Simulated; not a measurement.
# NaSrH3 (model cell, started as cubic perovskite with Sr in the octahedra): following an unstable mode

Aim: this structure of NaSrH3 (model cell, started as cubic perovskite with Sr in the octahedra) is to be tested for unstable modes, and one is followed downhill.

Calculated with an electronic-structure code; DFT PBEsol, scalar-relativistic, plane waves, PAW; PAW set soft_1.

The structure was built from a prototype and need not be the compound's stable phase.

**1. The structure**

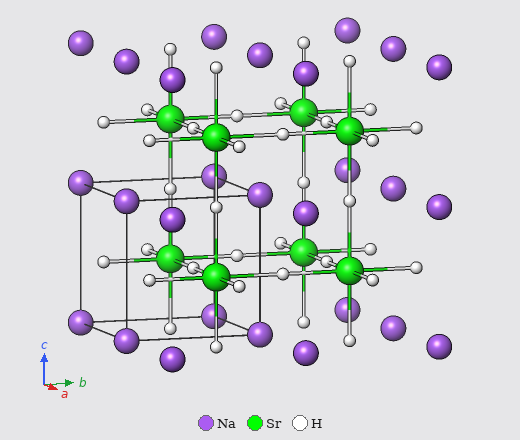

The starting structure, seen slightly off an axis (sodium purple, strontium green, hydrogen white). 2×2×2 cells are drawn. Some periodic images of atoms are drawn too.

**2. Phonons on a q mesh**

The cell comes from relaxations at this level that are not shown. Stability and thermal properties need the whole zone. Linear response on a 4×4×4 q mesh gives force constants as far as a supercell of that size would, and the tensors from the zone-centre run are typed in so that the long-range dipole term is interpolated apart.

File input.yaml:

```yaml
crystal:
  lattice:
    - [4.6424375156, 0.0, 0.0]
    - [0.0, 4.6424375156, 0.0]
    - [0.0, 0.0, 4.6424375156]
  atoms:
    - { symbol: Na, position: [0.0, 0.0, 0.0] }
    - { symbol: Sr, position: [0.5, 0.5, 0.5] }
    - { symbol: H, position: [0.5, 0.5, 0.0] }
    - { symbol: H, position: [0.5, 0.0, 0.5] }
    - { symbol: H, position: [0.0, 0.5, 0.5] }
kpoints:
  mp_grid: { grid: [8, 8, 8] }
hamiltonian:
  xc: pbesol
  pseudopotentials: { kind: paw, paw: { folder: soft_1 }, xc_functional: pbe }
scf:
  occupations: { method: fixed }
output:
  eigenvalues: true
phonons:
  method: dfpt
  qmesh: [4, 4, 4]
  temperatures: { t_max: 1000, t_step: 50 }
  qpath:
    path:
      - [[0.0, 0.0, 0.0], [0.0, 0.5, 0.0], [0.5, 0.5, 0.0], [0.0, 0.0, 0.0], [0.5, 0.5, 0.5], [0.0, 0.5, 0.0]]
      - [[0.5, 0.5, 0.5], [0.5, 0.5, 0.0]]
    npoints: 10
  non_analytic_term:
    high_frequency_dielectric_tensor: [[3.5554, 0.0, 0.0], [0.0, 3.5554, 0.0], [0.0, 0.0, 3.5554]]
    born_effective_charges:
      - { species: Na, tensor: [[1.3275, 0.0, 0.0], [0.0, 1.3275, 0.0], [0.0, 0.0, 1.3275]] }
      - { species: Sr, tensor: [[1.6354, 0.0, 0.0], [0.0, 1.6354, 0.0], [0.0, 0.0, 1.6354]] }
      - { species: H, tensor: [[-0.9645, 0.0, 0.0], [0.0, -0.9645, 0.0], [0.0, 0.0, -1.0338]] }
      - { species: H, tensor: [[-0.9645, 0.0, 0.0], [0.0, -1.0338, 0.0], [0.0, 0.0, -0.9645]] }
      - { species: H, tensor: [[-1.0338, 0.0, 0.0], [0.0, -0.9645, 0.0], [0.0, 0.0, -0.9645]] }
    source: "zone-centre run at this cell"
```

Started as:

```bash
> dft run input.yaml --threads 4 --pin off --max-ram 16384MiB --backend cpu --events-out ev --progress --plain --runs-dir out
```

Numbers of over 12 decimals in the logs are rounded to 6 here.

Output:

```text
Engine: dft, aarch64-unknown-linux-gnu
Pseudopotentials: kind: paw
Pseudopotential: Na, paw, valence charge 9, recommended cutoff 420 eV (normal), soft_1/Na.paw
Pseudopotential: Sr, paw, valence charge 10, recommended cutoff 420 eV (normal), soft_1/Sr.paw
Pseudopotential: H, paw, valence charge 1, recommended cutoff 420 eV (normal), soft_1/H.paw
Functional definition: PBEsol
  exchange = pbesol_x
  correlation = pbesol_c
Crystal: 5 atoms, lattice volume = 100.055 Å³
Basis set: ecut = 420 eV, 1935 PW (Γ), exchange–correlation on 64×64×64 points (8 copies of the dense FFT grid, shifted against one another)
Bands: 16, of which v1, the nominal top of the filled ones, is band 11 counted from 1 (10 counted from 0)
Symmetry: 48 space group operations
k-points: 35 of 512
Non-local potential: Na, projectors of the file, l = 0: 3, l = 1: 2, l = 2: 1
Non-local potential: Sr, projectors of the file, l = 0: 3, l = 1: 2, l = 2: 2
Non-local potential: H, projectors of the file, l = 0: 2, l = 1: 1
PAW form: soft (Blöchl's): semilocal exchange-correlation on the pseudo side does not see the compensation charge
PAW frozen core: Na, regenerated for the run's functional, and the local potential with it (the file was generated under x = pbe(κ = 0.804, μ = 0.219515), c = pbe(β = 0.066725))
PAW frozen core: Sr, regenerated for the run's functional, and the local potential with it (the file was generated under x = pbe(κ = 0.804, μ = 0.219515), c = pbe(β = 0.066725))
PAW one-centre angular grid: Na, 110 points (default); XC on 64 Gauss nodes
PAW one-centre angular grid: Sr, 110 points (default); XC on 64 Gauss nodes
PAW one-centre angular grid: H, 110 points (default); XC on 64 Gauss nodes
Initial density: superposition of atomic densities (chi_scale 0.1, normalization cell, long waves kept (reshape's long-wave potential 0.00 eV rms))
Initial wavefunctions: pseudopotential atomic-orbital guess
Functional: x = pbesol(κ = 0.804, μ = 0.123457), c = pbesol(β = 0.046)
SCF iter   1: F=—  HF=-5017.248579 eV  |F-HF|=—  |Δ(HF+E_count)|=         —  Δρ=5.20e-2  dr2=3.94e0  ethr=3.10e-3  ⟨swp⟩=5.8  Hψ=2924  notcnv=0  defer=58
preconditioner: auto → Resta (q_TF=auto, 2.120 Å⁻¹)  ε∞=2.7  [insulator: Δε(μ)=3.233 eV  Ē_g=6.949 eV  n_scr=18 (ndim 8)  ℏωp=9.1 eV  f_vac=0.000  ε∞_Penn≈2.7]
SCF iter   2: F=—  HF=-5016.095655 eV  |F-HF|=—  |Δ(HF+E_count)|=    1.15e0  Δρ=2.07e-2  dr2=9.33e-1  ethr=3.10e-3  ⟨swp⟩=2.5  Hψ=1070  notcnv=0  defer=89
SCF iter   3: F=—  HF=-5015.777426 eV  |F-HF|=—  |Δ(HF+E_count)|=   3.18e-1  Δρ=4.64e-3  dr2=3.13e-2  ethr=3.10e-3  ⟨swp⟩=2.9  Hψ=796  notcnv=0  defer=87
SCF iter   4: F=—  HF=-5015.772262 eV  |F-HF|=—  |Δ(HF+E_count)|=   5.16e-3  Δρ=1.90e-3  dr2=2.47e-3  ethr=1.42e-4  ⟨swp⟩=3.1  Hψ=1075  notcnv=0  defer=92
SCF iter   5: F=—  HF=-5015.771252 eV  |F-HF|=—  |Δ(HF+E_count)|=   1.01e-3  Δρ=3.04e-4  dr2=1.23e-4  ethr=1.12e-5  ⟨swp⟩=2.5  Hψ=1025  notcnv=0  defer=94
SCF iter   6: F=—  HF=-5015.771290 eV  |F-HF|=—  |Δ(HF+E_count)|=   3.82e-5  Δρ=7.41e-5  dr2=7.97e-6  ethr=5.61e-7  ⟨swp⟩=2.8  Hψ=898  notcnv=0  defer=91
SCF iter   7: F=—  HF=-5015.771300 eV  |F-HF|=—  |Δ(HF+E_count)|=   1.05e-5  Δρ=6.78e-6  dr2=5.64e-8  ethr=3.62e-8  ⟨swp⟩=2.0  Hψ=639  notcnv=0  defer=89
SCF iter   8: F=—  HF=-5015.771297 eV  |F-HF|=—  |Δ(HF+E_count)|=   3.26e-6  Δρ=1.95e-6  dr2=4.57e-9  ethr=2.56e-10  ⟨swp⟩=2.1  Hψ=920  notcnv=0  defer=71
SCF iter   9: F=—  HF=-5015.771297 eV  |F-HF|=—  |Δ(HF+E_count)|=   2.27e-9  Δρ=1.76e-7  dr2=4.30e-11  ethr=2.08e-11  ⟨swp⟩=2.0  Hψ=633  notcnv=0  defer=72
SCF iter  10: F=-5015.771297 eV  HF=-5015.771297 eV  |F-HF|=9.09e-13  |Δ(HF+E_count)|=  7.55e-11  Δρ=4.25e-8  dr2=1.22e-12  ethr=1.00e-12  ⟨swp⟩=15.1  Hψ=4474  notcnv=0
SCF 1 converged in 10 iterations: F = -5015.771297 eV  dr2 = 1.22e-12
  greatest PAW one-centre occupation: 0.999 electrons in one spin orbital (limit 2), on the Na atom at site 0 (counted from 0), in its partial waves of l = 0
NSCF: frozen V_eff on 35 k-points
NSCF: frozen V_eff on 125 k-points
DFPT response loops at q = (0, 0, 0) (fractional): preconditioner auto → none (the input reference at scf.mixing.eps_inf says where Resta's filter doesn't serve); β = 0.50; Broyden in place of MSR1
NSCF: frozen V_eff on 400 k-points
DFPT response loops at q = (0, 0, 0.25) (fractional): preconditioner auto → Resta (q_TF=auto, 2.120 Å⁻¹)  ε∞=5.8 (no band partly filled); β = 1.00, the filter's whole step (`scf.mixing.beta` (0.50) is not read by the response loops at its default; to damp them type it under 1.00, their step now; it binds the ground state too); Broyden in place of MSR1
NSCF: frozen V_eff on 250 k-points
DFPT response loops at q = (0, 0, -0.5) (fractional): mixed as the last ones told, above
NSCF: frozen V_eff on 640 k-points
DFPT response loops at q = (0, 0.25, 0.25) (fractional): mixed as the last ones told, above
NSCF: frozen V_eff on 400 k-points
DFPT response loops at q = (0, 0.25, -0.5) (fractional): mixed as the last ones told, above
NSCF: frozen V_eff on 250 k-points
DFPT response loops at q = (0, -0.5, -0.5) (fractional): mixed as the last ones told, above
NSCF: frozen V_eff on 1024 k-points
DFPT response loops at q = (0.25, 0.25, 0.25) (fractional): mixed as the last ones told, above
NSCF: frozen V_eff on 640 k-points
DFPT response loops at q = (0.25, 0.25, -0.5) (fractional): mixed as the last ones told, above
NSCF: frozen V_eff on 400 k-points
DFPT response loops at q = (0.25, -0.5, -0.5) (fractional): mixed as the last ones told, above
NSCF: frozen V_eff on 250 k-points
DFPT response loops at q = (-0.5, -0.5, -0.5) (fractional): mixed as the last ones told, above
SCF converged after 10 iterations
Free energy (F): -5015.771297 eV
Harris-Foulkes:  -5015.771297 eV  (|F-HF|=9.09e-13)
Internal energy: -5015.771297 eV  (E = F + TS)
E sigma→0 (E₀):  -5015.771297 eV
Fermi energy:    1.133155 eV
--- Per-component energies (eV) ---
  E_band       = -382.865973
  E_kinetic    = 384.817757
  E_local      = -2412.431779  (includes V_loc(G=0)·N_el)
  E_nonlocal   = 514.796102
  E_hartree    = 754.030520
  E_xc         = -235.424657
  E_vxc        = -235.287476  (∫ρ·V_xc dr)
  E_paw        = -2925.095867  (= ΣΔE_a)
  E_vpaw       = -142.818838  (= ΣTr[D̂ρ^β])
  E_aug_tail   = -0.002774  (compensation charges beyond the density's cutoff)
  E_ewald      = -1096.649640
  E_core_change = 0.189042  (= ΣΔE_core)
  E_smearing   = -0.000000  (= −TS)
  E_closure    = -0.000000  (closes the sum)
  Σ components = -5015.771297   (vs F -5015.771297, Δ=0.00e0)
--- Band table (eV; the first three rows and the last of 35) ---
  k-point 0: bands = [... 7 lower, -13.7605, -2.0023, 0.2216, 0.2216, 6.6682, 7.1563, 7.1563, 7.1563, ... 1 higher]
  k-point 1: bands = [... 7 lower, -13.7598, -1.8929, 0.2421, 0.2632, 5.9778, 6.8949, 6.8949, 7.7622, ... 1 higher]
  k-point 2: bands = [... 7 lower, -13.7582, -1.6033, 0.2929, 0.3325, 5.3445, 6.5038, 6.5038, 8.0250, ... 1 higher]
  k-point 34: bands = [... 7 lower, -13.8574, 1.1332, 1.1332, 1.1332, 3.8933, 3.8933, 3.8933, 5.9331, ... 1 higher]
--- Phonons (Γ-DFPT): 4 representative perturbations + reference (Σ response iterations 14) ---
  ASR residual: 9.547e-5 → 0.000e0 eV/Å²; symmetrization residual: 7.060e-7 eV/Å²
  ASR residual per site (eV/Å²): 7.95e-5 9.55e-5 6.30e-6 6.30e-6 6.30e-6
  Γ frequencies (cm⁻¹): -346.45 -346.45 -346.45 -277.51 -277.51 -277.51 0.00 0.00 0.00 187.00 187.00 187.00 1232.77 1232.77 1232.77
--- Phonons (arbitrary-q DFPT): 10 irreducible q on the 4×4×4 mesh ---
  q = [0.0000, 0.0000, 0.0000] (star 1, of the zone-centre solve; hermiticity 2.21e-7, symmetrization 8.28e-13): -346.45 -346.45 -346.45 -277.51 -277.51 -277.51 -0.00 0.00 0.00 187.00 187.00 187.00 1232.77 1232.77 1232.77
  q = [0.0000, 0.0000, 0.2500] (star 6, 9 solved perturbations in 1560 linear systems a pass and spin channel, the states on 200 of 512 k-point pairs; hermiticity 1.34e-7, symmetrization 1.20e-13): -320.91 -320.91 -276.87 -251.22 -251.22 40.95 40.95 80.44 101.59 169.83 169.83 473.25 1232.38 1232.38 1308.97
  q = [0.0000, 0.0000, -0.5000] (star 3, 9 solved perturbations in 975 linear systems a pass and spin channel, the states on 125 of 512 k-point pairs; hermiticity 5.10e-7, symmetrization 2.55e-7): -312.50 -312.50 -208.25 -208.25 -195.44 79.23 79.23 104.44 116.30 150.00 150.00 490.96 1231.97 1231.97 1322.65
  q = [0.0000, 0.2500, 0.2500] (star 12, 9 solved perturbations in 2460 linear systems a pass and spin channel, the states on 320 of 512 k-point pairs; hermiticity 2.50e-7, symmetrization 6.12e-13): -401.54 -267.29 -239.08 -234.12 -183.24 43.21 81.84 94.28 147.38 184.98 252.41 489.94 1232.00 1245.59 1316.61
  q = [0.0000, 0.2500, -0.5000] (star 12, 15 solved perturbations on 200 of 512 k-point pairs; hermiticity 2.58e-7, symmetrization 6.56e-9): -422.45 -244.18 -232.32 -191.61 -170.98 75.98 89.92 111.87 115.59 244.46 296.80 507.73 1231.62 1249.35 1328.95
  q = [0.0000, -0.5000, -0.5000] (star 3, 9 solved perturbations in 975 linear systems a pass and spin channel, the states on 125 of 512 k-point pairs; hermiticity 3.58e-7, symmetrization 2.62e-8): -487.30 -204.01 -204.01 -158.99 -158.99 -46.98 68.64 117.31 117.31 327.89 327.89 525.52 1231.25 1259.25 1339.06
  q = [0.2500, 0.2500, 0.2500] (star 8, 4 solved perturbations in 1376 linear systems a pass and spin channel, the states on 512 of 512 k-point pairs; hermiticity 1.64e-7, symmetrization 1.84e-12): -422.99 -381.66 -381.66 -134.03 -134.03 -37.65 109.01 114.67 114.67 362.35 362.35 493.70 1245.05 1245.05 1323.95
  q = [0.2500, 0.2500, -0.5000] (star 12, 9 solved perturbations in 2460 linear systems a pass and spin channel, the states on 320 of 512 k-point pairs; hermiticity 1.57e-7, symmetrization 5.13e-9): -440.37 -398.35 -398.31 -140.95 -125.73 -66.68 109.63 118.02 146.30 394.36 424.06 508.20 1244.52 1251.23 1335.28
  q = [0.2500, -0.5000, -0.5000] (star 6, 9 solved perturbations in 1560 linear systems a pass and spin channel, the states on 200 of 512 k-point pairs; hermiticity 3.35e-7, symmetrization 9.99e-8): -490.43 -422.97 -422.97 -132.62 -132.62 -96.51 115.33 144.98 144.98 459.44 459.44 520.19 1246.59 1258.74 1344.92
  q = [-0.5000, -0.5000, -0.5000] (star 1, 4 solved perturbations in 350 linear systems a pass and spin channel, the states on 125 of 512 k-point pairs; hermiticity 5.29e-8, symmetrization 1.34e-9): -493.55 -493.55 -493.55 -129.44 -129.44 -129.44 145.79 145.79 145.79 515.21 515.21 515.21 1258.22 1258.22 1353.56
  sum rule: each row above includes the acoustic sum rule's correction from the zone centre's row sums; it moved no ω² by more than (1.30 cm⁻¹)²
  mesh force constants: q→R imaginary residual 8.99e-19; ASR residual 9.547e-5 → 0.000e0 eV/Å²; symmetrization residual 4.441e-15 eV/Å²
  interpolated dispersion: 63 rows × 15 modes
  density of states and harmonic sums: on the 16×16×16 q-mesh, interpolated from the force constants of a 4×4×4 supercell (with the dipole–dipole term of supplied tensors)
  largest difference from the sums on the solved wave vectors: F 4.04e-2 eV, S 5.40e-5 and C_V 1.36e-5 eV/K
  zero-point energy: 0.327968 eV/cell   skipped modes (ω ≤ 0): 892, of them read as no rigid motion or as one in doubt: 889 (5.374e0 modes/cell left out, lowest -493.55 cm⁻¹)   left out of the sums: 3.58e-1 of the cell's modes: C_V's classical limit lies that fraction below 3 k_B per atom; for a crystal, a wire or a layer, F and S can be off by more, and a phonons.interpolated_qmesh denser along its periods is the remedy for the sampling
```

Run time: 5.3 min. Hardware: 4 threads of Arm Neoverse V2, shared host; peak memory 1.7 GiB.

The column dr2 measures how far the density is from self-consistency, as an energy; F and HF (Harris–Foulkes) agree once it is small.

Numbers from this step:

```
gap on the k-mesh                                       : 1.810 eV
volume per atom                                         : 20.01 Å³
sum-rule residual before enforcement                    : 9.55e-5 eV/Å²
lowest frequency on the path                            : -493.5 cm⁻¹
point group                                             : m-3m
highest frequency on the path or at a solved wavevector : 1354 cm⁻¹
highest optical mode at the zone centre (no LO-TO term) : 1233 cm⁻¹
lowest optical zone-centre mode                         : -346.4 cm⁻¹
lowest mode on the q mesh (acoustic modes at Γ apart)   : -493.6 cm⁻¹
```

Frequencies (cm⁻¹) solved at each irreducible wavevector; negative means imaginary. Frequencies by wavevector, by row:

```tsv
q in reciprocal lattice units	star	mode 1	mode 2	mode 3	mode 4	mode 13	mode 14	mode 15
0 0 0	1	-346.4	-346.4	-346.4	-277.5	1233	1233	1233
0 0 0.25	6	-320.9	-320.9	-276.9	-251.2	1232	1232	1309
0 0 -0.5	3	-312.5	-312.5	-208.2	-208.2	1232	1232	1323
0 0.25 0.25	12	-401.5	-267.3	-239.1	-234.1	1232	1246	1317
0 0.25 -0.5	12	-422.4	-244.2	-232.3	-191.6	1232	1249	1329
0 -0.5 -0.5	3	-487.3	-204	-204	-159	1231	1259	1339
0.25 0.25 0.25	8	-423	-381.7	-381.7	-134	1245	1245	1324
0.25 0.25 -0.5	12	-440.4	-398.4	-398.3	-140.9	1244	1251	1335
0.25 -0.5 -0.5	6	-490.4	-423	-423	-132.6	1247	1259	1345
-0.5 -0.5 -0.5	1	-493.6	-493.6	-493.6	-129.4	1258	1258	1354
```

Interpolated from a 4×4×4 q mesh, with the LO-TO term (at Γ the limit along the path; where Γ stands inside the path, tables give the limit on arrival). The phonon branches at the labelled points (cm⁻¹):

```tsv
point	branch 1	branch 2	branch 3	branch 4	branch 12	branch 13	branch 14	branch 15
Γ	-346	-346	-346	-278	455	1233	1233	1296
X	-312	-312	-208	-208	491	1232	1232	1323
M	-487	-204	-204	-159	526	1231	1259	1339
Γ	-346	-346	-346	-278	455	1233	1233	1296
R	-494	-494	-494	-129	515	1258	1258	1354
X	-312	-312	-208	-208	491	1232	1232	1323
jump to R	-494	-494	-494	-129	515	1258	1258	1354
M	-487	-204	-204	-159	526	1231	1259	1339
```

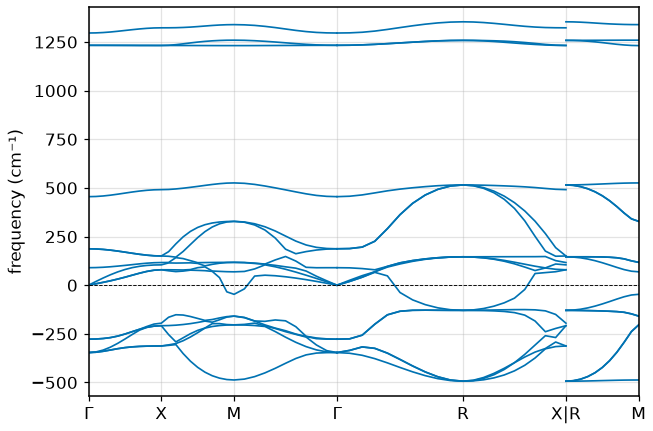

Phonon branches along the path.

Symmetry leaves 10 wavevectors to solve. The lowest mode among them, the acoustic zeros apart, lies at q = (-0.5, -0.5, -0.5) and is imaginary, 493.6i cm⁻¹, so the energy falls along it.

**3. The mode frozen in, largest atomic shift 0 Å**

The mode followed lies at q = (-0.5, -0.5, -0.5) with frequency 493.5i cm⁻¹ and is 3-fold degenerate, the softest among the wavevectors solved. At small amplitude the distorted cell has space group no. 167 by a symmetry search on the positions. The undistorted cell that holds it gives the zero of energy on the same k mesh.

System of this step: NaSrH3 (model cell, started as cubic perovskite with Sr in the octahedra). Symmetry: Pm-3m, No. 221, cubic system. Conventional cell: a = 4.642 Å, b = 4.642 Å, c = 4.642 Å, α = 90.00°, β = 90.00°, γ = 90.00°. Na has 12 H at 3.28 Å nearest. Nearest to Sr lie 6 H at 2.32 Å. Nearest to H lie 2 Sr at 2.32 Å. Farther neighbours are not listed.

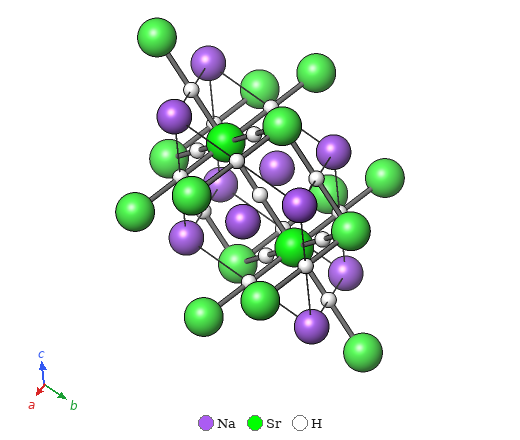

The cell of this step (sodium purple, strontium green, hydrogen white). Some periodic images of atoms are drawn too.

File input.yaml:

```yaml
crystal:
  lattice:
    - [4.6424375156, 4.6424375156, 0.0]
    - [4.6424375156, 0.0, 4.6424375156]
    - [4.6424375156, 0.0, -4.6424375156]
  atoms:
    - { symbol: Na, position: [0.0, 0.5, 0.5] }
    - { symbol: Na, position: [0.0, 0.0, 0.0] }
    - { symbol: Sr, position: [0.5, 0.25, 0.75] }
    - { symbol: Sr, position: [0.5, 0.75, 0.25] }
    - { symbol: H, position: [0.5, 0.5, 0.5] }
    - { symbol: H, position: [0.5, 0.0, 0.0] }
    - { symbol: H, position: [0.0, 1.0, 0.5] }
    - { symbol: H, position: [0.0, 0.5, 0.0] }
    - { symbol: H, position: [0.5, 0.0, 0.5] }
    - { symbol: H, position: [0.5, 0.5, 0.0] }
kpoints:
  mp_grid: { grid: [6, 6, 6] }
hamiltonian:
  xc: pbesol
  pseudopotentials: { kind: paw, paw: { folder: soft_1 }, xc_functional: pbe }
scf:
  occupations: { method: gaussian, width: 0.02 }
output:
  forces: true
  stress: true
  eigenvalues: true
```

Output:

```text
[...]
Crystal: 10 atoms, lattice volume = 200.110 Å³
Basis set: ecut = 420 eV, 3839 PW (Γ), exchange–correlation on 90×90×90 points (8 copies of the dense FFT grid, shifted against one another)
Bands: 32, of which v1, the nominal top of the filled ones, is band 22 counted from 1 (21 counted from 0)
Symmetry: 96 space group operations
[...]
k-points: 16 of 216
[...]
k-point 0: bands = [... 18 lower, 0.2217, 1.1332, 1.1332, 1.1332, 3.8933, 3.8933, 3.8933, 5.9332, ... 4 higher]
  k-point 1: bands = [... 18 lower, 0.2666, 0.7956, 1.0457, 1.0457, 3.8224, 4.0760, 4.0760, 5.7688, ... 4 higher]
  k-point 2: bands = [... 18 lower, 0.3975, 0.3975, 0.8367, 0.8367, 3.8513, 4.5818, 4.5818, 4.8213, ... 4 higher]
  k-point 15: bands = [... 18 lower, 0.3664, 0.4541, 0.6211, 0.6626, 3.3914, 4.4072, 6.2193, 6.4318, ... 4 higher]
[key lines of the parts left out:]
SCF converged after 8 iterations
Free energy (F): -10031.542550 eV
Fermi energy:    2.038094 eV
P = ⅓ Tr σ = -0.0062 GPa (-0.062 kbar)
```

Wall time 1.2 s (4 threads); peak memory 0.5 GiB; 4.4 s of CPU time.

Numbers from this step:

```
pressure                         : -0.006213 GPa
energy from the undistorted cell : 0 meV/atom
```

At this level the gap is 1.81 eV on the k-mesh of the self-consistent run, which can miss the band edges.

(Part 1 of 3 ends here.)

[Logs are printed without paths, hosts, clocks, repeated set-up lines and the standing remarks that a program may print on its own settings, such as how far it seeks lower states.]

[Hosts, paths, dates, database ids (printed as entryN), source tags and the programs' standing remarks are cut or masked in the printed files.]
